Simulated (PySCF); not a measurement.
# Property calculation of TiNH₄O₂F

- system: TiNH₄O₂F, SMILES [NH2][Ti]([OH])([OH])[F]
- method: BLYP/cc-pVDZ, RKS (PySCF 2.14.0)

The geometry comes from this level: PBE0-D4/def2-TZVP.

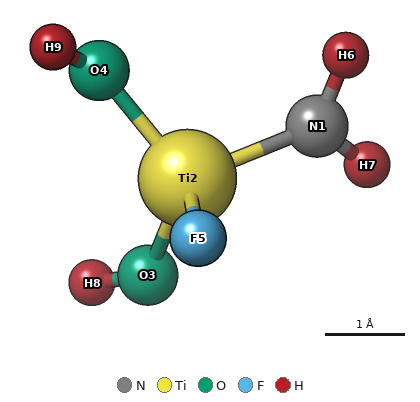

**Figure 1.** The structure as given in the input (ball-and-stick view, seen at a tilt; atoms are numbered from 1 in the order of the input). Sticks mark near contacts. Bond lengths as drawn: F–Ti 1.78 Å, H–N 1.01 Å, H–O 0.96 Å, N–Ti 1.87 Å and O–Ti 1.79 Å.

### The input (input.py)
```python
import numpy
from pyscf import gto, scf, dft, lo

mol = gto.Mole()
mol.atom = '''
N       -0.491700       0.475000      -1.413800
Ti       0.316200       0.097600       0.233100
O        1.168000      -1.467100       0.060200
O       -0.956900       0.116200       1.490500
F        1.497500       1.354800       0.659500
H       -1.291300       1.079700      -1.534200
H       -0.192400       0.091600      -2.298600
H        1.086000      -2.339600       0.444700
H       -1.046800       0.545300       2.341700
'''
mol.max_memory = 1860
mol.basis = 'cc-pvdz'
mol.verbose = 3
mol.build()

mf = dft.RKS(mol, xc='blyp')
mf = mf.density_fit(auxbasis='def2-universal-jkfit')
mf.grids.level = 4
mf.conv_tol = 1e-10
mf.kernel()
if not mf.converged:
    mf = mf.newton().run(mf.mo_coeff, mf.mo_occ)

etot = mf.e_tot
print('E(%s) = %.9f' % ('BLYP', etot))
mf.analyze()
quad = mf.quad_moment()
occ = mf.mo_coeff[:, mf.mo_occ > 0]
iaos = lo.vec_lowdin(lo.iao.iao(mol, occ), mf.get_ovlp())
c = iaos.T @ mf.get_ovlp() @ occ
pop_iao, q_iao = scf.hf.mulliken_pop(lo.iao.reference_mol(mol), (c * mf.mo_occ[mf.mo_occ > 0]) @ c.T, numpy.eye(c.shape[0]), verbose=0)
print('IAO charges', numpy.round(q_iao, 4))
```

Hardware: 1 thread of Arm Neoverse V2, 24 GiB of memory available, shared host.

Launched with:
```bash
OMP_NUM_THREADS=1 python input.py
```

### What the program printed
```
converged SCF energy = -1157.1731146265
E(BLYP) = -1157.173114627
**** MO energy ****
MO #1   energy= -177.819585665994  occ= 2
MO #2   energy= -24.2677486441742  occ= 2
MO #3   energy= -19.5212639873557  occ= 2
MO #4   energy= -18.8009270664335  occ= 2
MO #5   energy= -18.7972119706191  occ= 2
MO #6   energy= -16.3154916780262  occ= 2
MO #7   energy= -16.3143562005097  occ= 2
MO #8   energy= -16.312881660958   occ= 2
MO #9   energy= -14.0002991790935  occ= 2
MO #10  energy= -2.24624684116207  occ= 2
MO #11  energy= -1.41257860586576  occ= 2
MO #12  energy= -1.41064026812759  occ= 2
MO #13  energy= -1.4008273413011   occ= 2
MO #14  energy= -1.00259837894993  occ= 2
MO #15  energy= -0.884535176699607 occ= 2
MO #16  energy= -0.878119985748226 occ= 2
MO #17  energy= -0.738282307554618 occ= 2
MO #18  energy= -0.443545241788713 occ= 2
MO #19  energy= -0.436400702036199 occ= 2
MO #20  energy= -0.427812377816745 occ= 2
MO #21  energy= -0.354009008078148 occ= 2
MO #22  energy= -0.337854579629101 occ= 2
MO #23  energy= -0.334262319266649 occ= 2
MO #24  energy= -0.323689114401547 occ= 2
MO #25  energy= -0.299092868734405 occ= 2
MO #26  energy= -0.29081577165472  occ= 2
MO #27  energy= -0.281205805077222 occ= 2
MO #28  energy= -0.27675803577372  occ= 2
MO #29  energy= -0.214753296477741 occ= 2
MO #30  energy= -0.085239892857663 occ= 0
MO #31  energy= -0.073534908897066 occ= 0
MO #32  energy= -0.0487153363347459 occ= 0
MO #33  energy= -0.0358757201877582 occ= 0
MO #34  energy= -0.0303974968755681 occ= 0
MO #35  energy= -0.0271038338319455 occ= 0
MO #36  energy= 0.00496402321374532 occ= 0
MO #37  energy= 0.00622719145282317 occ= 0
MO #38  energy= 0.0321045368135824 occ= 0
MO #39  energy= 0.0785610973056894 occ= 0
MO #40  energy= 0.103181642769441  occ= 0
MO #41  energy= 0.107552873110646  occ= 0
MO #42  energy= 0.114900388303259  occ= 0
MO #43  energy= 0.118861373206977  occ= 0
MO #44  energy= 0.141955455596766  occ= 0
MO #45  energy= 0.150719284185591  occ= 0
MO #46  energy= 0.160855877898324  occ= 0
MO #47  energy= 0.164335870700363  occ= 0
MO #48  energy= 0.175735653712759  occ= 0
MO #49  energy= 0.247026121149102  occ= 0
MO #50  energy= 0.271788287309125  occ= 0
MO #51  energy= 0.293394315454109  occ= 0
MO #52  energy= 0.538223468320207  occ= 0
MO #53  energy= 0.552498834758448  occ= 0
MO #54  energy= 0.567884089889775  occ= 0
MO #55  energy= 0.597501036324051  occ= 0
MO #56  energy= 0.611967558015431  occ= 0
MO #57  energy= 0.647346610000419  occ= 0
MO #58  energy= 0.673958614231082  occ= 0
MO #59  energy= 0.684227374430121  occ= 0
MO #60  energy= 0.701852834919196  occ= 0
MO #61  energy= 0.713581569878762  occ= 0
MO #62  energy= 0.795089419200274  occ= 0
MO #63  energy= 0.821648825281388  occ= 0
MO #64  energy= 0.868425709927313  occ= 0
MO #65  energy= 0.874842800687195  occ= 0
MO #66  energy= 0.918873955585945  occ= 0
MO #67  energy= 0.935152554204577  occ= 0
MO #68  energy= 0.985807564116131  occ= 0
MO #69  energy= 1.00098131465248   occ= 0
MO #70  energy= 1.01662538953695   occ= 0
MO #71  energy= 1.04389054679763   occ= 0
MO #72  energy= 1.0818440063842    occ= 0
MO #73  energy= 1.09516717583789   occ= 0
MO #74  energy= 1.12468152553383   occ= 0
MO #75  energy= 1.21229259114856   occ= 0
MO #76  energy= 1.21959655491215   occ= 0
MO #77  energy= 1.28523564673809   occ= 0
MO #78  energy= 1.34799269147417   occ= 0
MO #79  energy= 1.35802554385661   occ= 0
MO #80  energy= 1.38200945073352   occ= 0
MO #81  energy= 1.38433467262424   occ= 0
MO #82  energy= 1.41858217628702   occ= 0
MO #83  energy= 1.43549830203446   occ= 0
MO #84  energy= 1.50742787440295   occ= 0
MO #85  energy= 1.51368024719214   occ= 0
MO #86  energy= 1.55081194766629   occ= 0
MO #87  energy= 1.58583760961233   occ= 0
MO #88  energy= 1.59502389878234   occ= 0
MO #89  energy= 1.62949175167119   occ= 0
MO #90  energy= 1.69140967311332   occ= 0
MO #91  energy= 1.74923704039612   occ= 0
MO #92  energy= 1.82913741580182   occ= 0
MO #93  energy= 1.99192388569087   occ= 0
MO #94  energy= 2.05552436283154   occ= 0
MO #95  energy= 2.05842475566527   occ= 0
MO #96  energy= 2.17823037697248   occ= 0
MO #97  energy= 2.20001297658882   occ= 0
MO #98  energy= 2.21267283165785   occ= 0
MO #99  energy= 2.2917246944351    occ= 0
MO #100 energy= 2.31369535022382   occ= 0
MO #101 energy= 2.47119664537973   occ= 0
MO #102 energy= 2.60511236381587   occ= 0
MO #103 energy= 2.67211113220673   occ= 0
MO #104 energy= 2.69025709485681   occ= 0
MO #105 energy= 2.72201996639403   occ= 0
MO #106 energy= 2.75156638071982   occ= 0
MO #107 energy= 2.78195774395928   occ= 0
MO #108 energy= 2.84526922903877   occ= 0
MO #109 energy= 2.9015573640266    occ= 0
MO #110 energy= 2.91781768732667   occ= 0
MO #111 energy= 2.96634857127691   occ= 0
MO #112 energy= 3.143418236636     occ= 0
MO #113 energy= 3.52360161477237   occ= 0
MO #114 energy= 3.52457500650122   occ= 0
MO #115 energy= 3.58993366782938   occ= 0
MO #116 energy= 3.62520662878695   occ= 0
MO #117 energy= 3.659887313716     occ= 0
MO #118 energy= 3.70330880795079   occ= 0
MO #119 energy= 3.78023475243792   occ= 0
 ** Mulliken atomic charges  **
charge of    0N =     -0.63615
charge of    1Ti =      1.17560
charge of    2O =     -0.61826
charge of    3O =     -0.62223
charge of    4F =     -0.40931
charge of    5H =      0.21751
charge of    6H =      0.21936
charge of    7H =      0.33589
charge of    8H =      0.33758
Dipole moment(X, Y, Z, Debye): -1.71689, -1.11937,  0.31474
Traceless quadrupole moment (Debye*A):

IAO charges [-0.7676  1.3383 -0.6806 -0.6864 -0.4472  0.2568  0.2587  0.3633  0.3647]
```

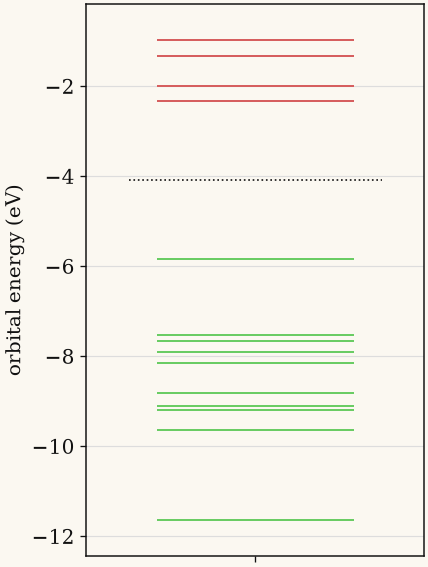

**Figure 2.** Orbital energies near the frontier; the dotted line parts filled from empty levels, and levels within 0.02 eV of each other stand side by side. Highest filled −5.84 eV, lowest empty −2.32 eV, 3.52 eV apart.

### Summary

```json
{"quantity": "outcome", "value": "converged"}
{"quantity": "total energy", "value": "−1157.173115 hartree"}
{"quantity": "basis functions", "value": "119"}
{"quantity": "HOMO", "value": "−5.84 eV"}
{"quantity": "LUMO", "value": "−2.32 eV"}
{"quantity": "dipole moment", "value": "2.07 D"}
{"quantity": "wall time", "value": "35 s"}
{"quantity": "peak memory", "value": "0.48 GiB"}
```
